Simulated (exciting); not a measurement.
# MgS (Niningerite): the Mg K edge from the Bethe–Salpeter equation

How far do the exchange and direct terms reshape the Mg K edge of MgS (Niningerite)?

Calculated with exciting sodium; X-ray absorption, core-level Bethe-Salpeter equation, exchange and statically screened direct term, Tamm-Dancoff, all-electron LAPW+lo LDA.

### 1. The structure

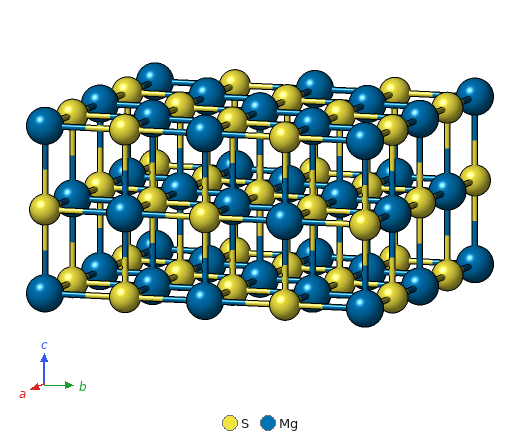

The starting structure, seen slightly off an axis (sulfur yellow, magnesium blue). 2×2×1 cells are drawn. This picture shows the conventional cell, with its axes. Some periodic images of atoms are drawn too.

Structure file:

```
S Mg
1.0
     0.00000    2.60165    2.60165
     2.60165    0.00000    2.60165
     2.60165    2.60165    0.00000
S Mg
1 1
Direct
  0.50000 0.50000 0.50000
  0.00000 0.00000 0.00000
```

Differences between curves are given as r.m.s. difference over r.m.s. height.

### 2. The self-consistent potential

The species files are the program's own, with muffin-tin radii set in the input.

The input, input.xml:

```
<input>
  <title>MgS</title>
  <structure speciespath="." autormt="false" epslat="1.0e-5">
    <crystal>
      <basevect>0.0000000000 4.9164059712 4.9164059712</basevect>
      <basevect>4.9164059712 0.0000000000 4.9164059712</basevect>
      <basevect>4.9164059712 4.9164059712 0.0000000000</basevect>
    </crystal>
    <species speciesfile="S.xml" rmt="2.300">
      <atom coord="0.5000000000 0.5000000000 0.5000000000"/>
    </species>
    <species speciesfile="Mg.xml" rmt="2.300">
      <atom coord="0.0000000000 0.0000000000 0.0000000000"/>
    </species>
  </structure>
  <groundstate do="fromscratch" xctype="LDA_PW" ngridk="5 5 5" rgkmax="7" gmaxvr="14" nempty="8" swidth="0.001" maxscl="100" epsengy="1e-5"/>
</input>
```

Started as:

```console
$ OMP_NUM_THREADS=1 mpirun -n 2 exciting
```

Numbers of over 12 decimals in the logs are rounded to 6 here.

What it wrote:

```text
EXCITING SODIUM started
********************************************************************************
* Ground-state run starting from atomic densities                              *
********************************************************************************
+ Starting initialization                                                      +
 Lattice vectors (cartesian) :
      0.0000000000      4.9164059712      4.9164059712
      4.9164059712      0.0000000000      4.9164059712
      4.9164059712      4.9164059712      0.0000000000
 Reciprocal lattice vectors (cartesian) :
     -0.6390018790      0.6390018790      0.6390018790
      0.6390018790     -0.6390018790      0.6390018790
      0.6390018790      0.6390018790     -0.6390018790
 Unit cell volume                           :     237.6693662258
 Brillouin zone volume                      :       1.0436776829
 Species :    1 (S)
     parameters loaded from                 :    S.xml
     name                                   :    sulphur
     nuclear charge                         :     -16.00000000
     electronic charge                      :      16.00000000
     atomic mass                            :   58452.74216000
     muffin-tin radius                      :       2.30000000
     # of radial points in muffin-tin       :     300
     atomic positions (lattice) :
       1 :   0.00000000  0.00000000  0.00000000
 Species :    2 (Mg)
     parameters loaded from                 :    Mg.xml
     name                                   :    magnesium
     nuclear charge                         :     -12.00000000
     electronic charge                      :      12.00000000
     atomic mass                            :   44305.30463000
     muffin-tin radius                      :       2.30000000
     # of radial points in muffin-tin       :     300
     atomic positions (lattice) :
       1 :   0.50000000  0.50000000  0.50000000
 Total number of atoms per unit cell        :       2
 Spin treatment                             :    spin-unpolarised
 Number of Bravais lattice symmetries       :      48
 Number of crystal symmetries               :      48
 k-point grid                               :       5    5    5
 Total number of k-points                   :      10
 k-point set is reduced with crystal symmetries
 R^MT_min * |G+k|_max (rgkmax)              :       7.00000000
 Species with R^MT_min                      :       1 (S)
 Maximum |G+k| for APW functions            :       3.04347826
 Maximum |G| for potential and density      :      14.00000000
 G-vector grid sizes                        :      32    32    32
 Total number of G-vectors                  :   11017
 Maximum angular momentum used for
     APW functions                          :       8
     computing H and O matrix elements      :       8
     potential and density                  :       8
     inner part of muffin-tin               :       2
 Total nuclear charge                       :     -28.00000000
 Total electronic charge                    :      28.00000000
 Total core charge                          :      12.00000000
 Total valence charge                       :      16.00000000
 Number of empty states                     :       8
 Total number of valence states             :      17
 Maximum Hamiltonian size                   :     134
 Maximum number of plane-waves              :     122
 Total number of local-orbitals             :      12
 Exchange-correlation type                  :       3
     Perdew-Wang, Phys. Rev. B 45, 13244 (1992)
 Smearing scheme                            :    Gaussian
 Smearing width                             :       0.00100000
 Using multisecant Broyden potential mixing
+ Ending initialization                                                        +
********************************************************************************
* Groundstate module started                                                   *
********************************************************************************
 Output level for this task is set to normal
+ Self-consistent loop started                                                 +
 Density and potential initialised from atomic data
+ SCF iteration number :    1                                                  +
 Total energy                               :      -598.82929791
 _______________________________________________________________
 Fermi energy                               :         0.16706305
 Kinetic energy                             :       598.41630014
 Coulomb energy                             :     -1157.07381661
 Exchange energy                            :       -38.01199257
 Correlation energy                         :        -2.15978887
 DOS at Fermi energy (states/Ha/cell)       :         0.00000000
 Electron charges :
     core                                   :        12.00000000
     core leakage                           :         0.00003667
     valence                                :        16.00000000
     interstitial                           :         2.34999933
     charge in muffin-tin spheres :
                  atom     1     S          :        15.15950076
                  atom     2    Mg          :        10.49049990
     total charge in muffin-tins            :        25.65000067
     total charge                           :        28.00000000
 Estimated fundamental gap                  :         0.14559346
        valence-band maximum at    1      0.0000  0.0000  0.0000
     conduction-band minimum at    8      0.4000  0.4000  0.0000
[... further iterations ...]
| Convergence targets achieved. Performing final SCF iteration                 +
 Total energy                               :      -597.63818690
 _______________________________________________________________
 Fermi energy                               :         0.18185749
 Kinetic energy                             :       598.91457822
 Coulomb energy                             :     -1156.46247930
 Exchange energy                            :       -37.93435739
 Correlation energy                         :        -2.15592843
 DOS at Fermi energy (states/Ha/cell)       :         0.00000000
 Electron charges :
     core                                   :        12.00000000
     core leakage                           :         0.00003754
     valence                                :        16.00000000
     interstitial                           :         2.50767175
     charge in muffin-tin spheres :
                  atom     1     S          :        14.91606221
                  atom     2    Mg          :        10.57626603
     total charge in muffin-tins            :        25.49232825
     total charge                           :        28.00000000
 Estimated fundamental gap                  :         0.10941954
        valence-band maximum at    1      0.0000  0.0000  0.0000
     conduction-band minimum at    8      0.4000  0.4000  0.0000
+ Self-consistent loop stopped                                                 +
 STATE.OUT is written
********************************************************************************
* Groundstate module stopped                                                   *
********************************************************************************
 Total time spent (seconds)                 :         9.21
- CAUTION! Warnings have been written in file WARNING.OUT !                    -
| EXCITING SODIUM stopped                                                      =
```

It took 10 s on 2 MPI ranks of Arm Neoverse V1, shared host.

The warnings file holds hints only, no warning.

The mesh shows a gap of 2.98 eV. Core levels (Dirac, from the valence top):

```csv
atom,level,energy (eV)
S,1s1/2,-2388.8
S,2s1/2,-202.8
S,2p1/2,-149.4
S,2p3/2,-148.1
Mg,1s1/2,-1248.1
```

### 3. A richer basis for the empty states

Each species file gets more local orbitals, built from u and its energy derivative at 0.15 Ha and u at 0.9 Ha.

input.xml is that of step 2.

The input, SPECIES.xml, added lines:

```
<lo l="L">  <!-- L = 0, 1, 2 -->
  <wf matchingOrder="0" trialEnergy="0.1500" searchE="false"/>
  <wf matchingOrder="1" trialEnergy="0.1500" searchE="false"/>
  <wf matchingOrder="0" trialEnergy="0.9000" searchE="false"/>
</lo>
```

Started as:

```console
$ OMP_NUM_THREADS=1 mpirun -n 2 exciting
```

What it wrote:

```text
EXCITING SODIUM started
********************************************************************************
* Ground-state run starting from atomic densities                              *
********************************************************************************
+ Starting initialization                                                      +
[... lattice and species ...]
 Spin treatment                             :    spin-unpolarised
 Number of Bravais lattice symmetries       :      48
[...]
+ Self-consistent loop stopped                                                 +
 STATE.OUT is written
********************************************************************************
* Groundstate module stopped                                                   *
********************************************************************************
 Total time spent (seconds)                 :         8.35
- CAUTION! Warnings have been written in file WARNING.OUT !                    -
| EXCITING SODIUM stopped                                                      =
[key lines of the parts left out:]
Total energy                               :      -597.63853678
Fermi energy                               :         0.18219141
```

Run time: 9 s. Hardware: 2 MPI ranks.

Against the first ground state the total energy moves by -5 meV an atom and the gap by -0.01 eV.

### 4. Screening, kernels and BSE for Mg atom 2

The absorber has 6 S at 2.60 Å (octahedral, site symmetry m-3m).

Changes to input.xml since step 3:

```diff
@@ -15,3 +15,20 @@
   </structure>
-  <groundstate do="fromscratch" xctype="LDA_PW" ngridk="5 5 5" rgkmax="7" gmaxvr="14" nempty="8" swidth="0.001" maxscl="100" epsengy="1e-5"/>
+  <groundstate do="skip" xctype="LDA_PW" ngridk="5 5 5" rgkmax="7" gmaxvr="14" nempty="8" swidth="0.001" maxscl="100" epsengy="1e-5"/>
+  <xs xstype="BSE" ngridk="5 5 5" ngridq="5 5 5" vkloff="0.097 0.273 0.493" rgkmax="7" nempty="19" gqmax="3" lmaxapwwf="5" lmaxemat="2" broad="0.01654" tevout="true">
+    <energywindow intv="45.535 47.152" points="440"/>
+    <screening screentype="full" nempty="35"/>
+    <BSE xas="true" xasspecies="2" xasatom="1" xasedge="K" bsetype="singlet" nstlxas="1 15"/>
+    <qpointset>
+      <qpoint>0 0 0</qpoint>
+    </qpointset>
+    <plan>
+      <doonly task="xsgeneigvec"/>
+      <doonly task="writepmatxs"/>
+      <doonly task="scrgeneigvec"/>
+      <doonly task="scrwritepmat"/>
+      <doonly task="screen"/>
+      <doonly task="scrcoulint"/>
+      <doonly task="exccoulint"/>
+    </plan>
+  </xs>
 </input>
```

The input, input.xml for the last start (plan only):

```
  <plan>
    <doonly task="bse"/>
  </plan>
```

Started as:

```console
$ OMP_NUM_THREADS=1 mpirun -n 2 exciting
$ OMP_NUM_THREADS=2 exciting
```

What it wrote:

```text
| EXCITING SODIUM started for task xsgeneigvec ( 301)                          =
One-shot GS runs for BSE calculations
One-shot GS runs for k+qmt/2 grids
Info(xsgeneigvec): Generating eigenvectors for Q-point      1
Info(xsgeneigvec): Generation of eigenvectors finished
| EXCITING SODIUM started for task writepmatxs ( 320)                          =
Info(writepmatxs): Momentum matrix elements finished
| EXCITING SODIUM started for task scrgeneigvec ( 401)                         =
One-shot GS runs for BSE calculations
One-shot GS runs for k+qmt/2 grids
Info(xsgeneigvec): Generating eigenvectors for Q-point      1
Using screening GS parameters.
Info(xsgeneigvec): Generation of eigenvectors finished
| EXCITING SODIUM started for task scrwritepmat ( 420)                         =
Info(writepmatxs): Momentum matrix elements finished
Info(scrwritepmat): Momentum matrix elements for screening finished
| EXCITING SODIUM started for task screen ( 430)                               =
Info(screenlauncher): Calculating screening for unshifted q-grid.
Info(screenlauncher): Number of q points:      10
Info(screenlauncher): lowest (partially)  unoccupied state:      9
Info(screenlauncher): highest (partially) occupied state  :      8
Info(screenlauncher): number of occupied states considered:    8
Info(screenlauncher): number of unoccupied states considered:   36
Info(screenlauncher): Starting loop over q-points
Info(screenlauncher): Screening for unshifted q-grid finished
Info(screenlauncher): Screening finished
| EXCITING SODIUM started for task scrcoulint ( 440)                           =
Info(scrcoulintlauncher): Setting up screened Coulomb interaction matrix W.
Info(scrcoulintlauncher): Using momentum transfer vectors from list :   1 to  1
Info(scrcoulintlauncher): Calculating screened Coulomb interaction matrix W
Info(scrcoulintlauncher): Momentum transfer list index: iqmt=  1
Info(scrcoulintlauncher): Momentum transfer: vqmtl=   0.000   0.000   0.000
Info(scrcoulintlauncher): Calculating RR block of W
Info(scrcoulint): Inspecting occupations...
Info(setranges_modxs): Number of non-reduced k-points:      125
Info(setranges_modxs): Number of states considered:       28
Info(setranges_modxs): Number of (partially) occupied states:        2
Info(setranges_modxs): Highest (partially) occupied states:        8
Info(setranges_modxs): Number of (partially) unoccupied states:       20
Info(setranges_modxs): Lowest (partially) unoccupied states:        9
Info(scrcoulint): Selecting transitions...
Info(select_transitions): Inspecting transitions in the  band interval:
  lowest occupied state:   1
  highest occupied state:   2
  lowest unoccupied state:   9
  highest unoccupied state:  23
  Opening gap with a scissor of:      0.000/H      0.000/eV
Info(select_transitions): Number of participating transitions:    3750
Info(scrcoulint): Size of file SCCLI will be about     0.105612 GB
Info(scrcoulint): Using q-grid
Info(scrcoulint): Number of reduced q-points:     10
Info(scrcoulint): Number of non-reduced q-points:    125
Info(scrcoulint): Calculating W(G1,G2,qr) fourier coefficients
Info(scrcoulint): Calculating W matrix elements
Info(scrcoulintlauncher): Screened coulomb interaction finished for iqmt=   1
| EXCITING SODIUM started for task exccoulint ( 441)                           =
Info(exccoulintlauncher): Setting up exchange interaction matrix V.
Info(exccoulintlauncher): Using momentum transfer vectors from list :   1 to  1
Info(exccoulintlauncher):Calculating exchange interaction matrix V
Info(exccoulintlauncher): Momentum transfer list index: iqmt=  1
Info(exccoulintlauncher): Momentum transfer: vqmtl=   0.000   0.000   0.000
Info(exccoulintlauncher): Calculating RR block of V
Info(exccoulint): Inspecting occupations...
Info(setranges_modxs): Number of non-reduced k-points:      125
Info(setranges_modxs): Number of states considered:       28
Info(setranges_modxs): Number of (partially) occupied states:        2
Info(setranges_modxs): Highest (partially) occupied states:        8
Info(setranges_modxs): Number of (partially) unoccupied states:       20
Info(setranges_modxs): Lowest (partially) unoccupied states:        9
Info(exccoulint): Selecting transitions...
Info(select_transitions): Inspecting transitions in the  band interval:
  lowest occupied state:   1
  highest occupied state:   2
  lowest unoccupied state:   9
  highest unoccupied state:  23
  Opening gap with a scissor of:      0.000/H      0.000/eV
Info(select_transitions): Number of participating transitions:    3750
Info(exccoulint): Size of file EXCLI will be about     0.105612 GB
Info(exccoulint): Generating plane wave matrix elements for momentum transfer iqmt=   1
  Timing (in seconds)	   :     446.409
Info(exccoulint): Generating V matrix elements
Info(exccoulint): Zeroing Coulomb potential at G+qmt index:  1
Info(exccoulintlauncher): Exchange interaction finished for iqmt=   1
| EXCITING SODIUM started for task bse ( 445)                                  =
Info(bselauncher): Init time:    0.410189
Info(bselauncher): Setting up and diagonalizing BSE Hamiltonian.
Info(bselauncher): Using momentum transfer vectors from list :   1 to  1
Info(bselauncher): Distributing qmt-points over   1 processes.
Info(bselauncher): BSE type: singlet
Info(bselauncher): Momentum transfer list index: iqmt=  1
Info(bselauncher): Momentum transfer: vqmtl=   0.000   0.000   0.000
Info(bse): Inspecting occupations...
Info(setranges_modxs): Number of non-reduced k-points:      125
Info(setranges_modxs): Number of states considered:       28
Info(setranges_modxs): Number of (partially) occupied states:        2
Info(setranges_modxs): Highest (partially) occupied states:        8
Info(setranges_modxs): Number of (partially) unoccupied states:       20
Info(setranges_modxs): Lowest (partially) unoccupied states:        9
Info(select_transitions): Inspecting transitions in the  band interval:
  lowest occupied state:   1
  highest occupied state:   2
  lowest unoccupied state:   9
  highest unoccupied state:  23
  Opening gap with a scissor of:      0.000/H      0.000/eV
Info(select_transitions): Number of participating transitions:    3750
Info(bse): Selecting transitions...
Info(bse):bsegap (eV):  1250.786942
Info(bse): Assembling BSE matrix
  RR/RA blocks of global BSE-Hamiltonian:
  Size of the Hamiltonian:    3750
  Number of k-points:     125
  Distributing matrix to   1 processes
  Local matrix shape   3750 x  3750
Info(bse): max local RAM needed for BSE matrices ~     0.209548 GB
Info(setup_bse_block): Setting up RR part of hamiltonian
Info(setup_bse_block): Singlet spin state
Info(bse): Diagonalizing RR Hamiltonian (TDA)
Info(bse): Invoking Lapack routine ZHEEVR
      3750 eigen solutions found in the interval:
         i1=       1 i2=    3750
Info(bse): Writing excition energies and oscillator strengths to text file.
Info(makespectrum_dist): Making spectrum using formula for coupling with time reversed AR basis.
Info(makespectrum_dist): Using formalism for vanishing momentum transfer.
Info(writederived): Writing quantities derived from the macroscopic dielectric function.
Info(bselauncher): Spectrum finished for iqmt=  1
Info(bselauncher): All done for BSE type singlet
```

It took 16 min on 2 MPI ranks.

Wall time by task: xsgeneigvec 2.7 s, writepmatxs 9.1 s, scrgeneigvec 2.3 s, scrwritepmat 1.7 s, screen 71 s, scrcoulint 6.3 min, exccoulint 7.5 min, bse 48 s.

The Mg K spectrum of Mg atom 2 (energy from the Kohn–Sham onset, core level to the lowest empty state found on the meshes used, 1250.79 eV; the shifted mesh sets it, since it comes nearer the band minimum than the ground-state mesh; Im ε scaled to the maximum of the singlet run; cut below the end of the band set):

```csv
E (eV),Im ε
-3.0,0.03
-2.0,0.05
-1.0,0.09
0.0,0.34
1.0,1.00
2.0,0.65
3.0,0.68
4.0,0.49
5.0,0.35
6.0,0.27
7.0,0.26
8.0,0.39
9.0,0.44
10.0,0.32
11.0,0.28
12.0,0.28
13.0,0.24
14.0,0.19
15.0,0.18
16.0,0.17
17.0,0.14
18.0,0.14
```

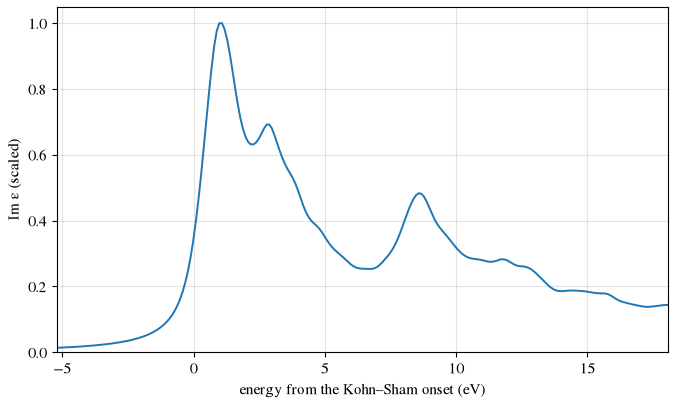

The Mg K edge of Mg atom 2.

Maxima (height): 1.1 eV (1.00), 2.9 eV (0.69) and 8.6 eV (0.48).

The Hamiltonian has 3750 rows. The lowest groups of eigenvalues and the brightest ones, on the scale above. Core spinors bring spin-forbidden partners, so dark means forbidden by spin or by symmetry, and the shifted mesh splits states that symmetry would keep together:

```csv
energy (eV),states within 10 meV,relative strength
-1.345,2,dark
-0.338,2,0.021
-0.108,2,0.038
0.043,2,0.096
0.104,2,0.097
0.184,2,0.12
0.512,2,0.62
0.608,4,1.00
0.882,2,0.88
0.909,2,0.57
0.941,2,0.80
1.407,4,0.65
2.813,4,0.69
```

(Continued in part 2 of 2.)

[Banner, clock and machine lines of the logs are left out without a mark of their own.]

[Logs are printed without paths, hosts, clocks, repeated set-up lines and the standing remarks that a program may print on its own settings, such as how far it seeks lower states.]

[Hosts, paths, dates, database ids (printed as entryN), source tags and the programs' standing remarks are cut or masked in the printed files.]
